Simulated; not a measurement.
```xyz
6
charge 0, multiplicity 2
B     0.9136   -0.8598    0.8012
Ge   -0.3058    0.4338   -0.1877
H     1.1604   -2.0253    0.7767
H    -1.4765   -0.2044   -0.9644
H     0.5926    1.1716   -1.2002
H    -0.8842    1.4841    0.7744
```

Describe the molecule in this file.

It has 6 atoms: 1 boron, 1 germanium and 4 hydrogen (BGeH4). SMILES: `[BH][GeH3]`. Among its groups: B–H bond. It is an open-shell species. Coordination: 1 B bent; 1 Ge tetrahedral.

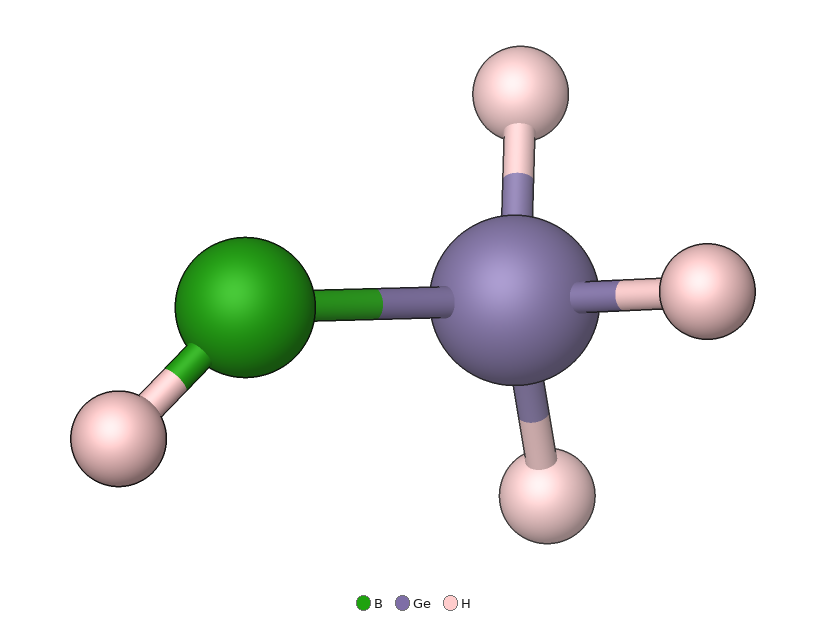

Simulated data, not a measurement (program: the program).

The wB97M-V/def2-TZVPP run behind this (6 atoms in its input) needed 19 s on 2 threads of Arm Neoverse V2. The host was shared, and the program was a development build.
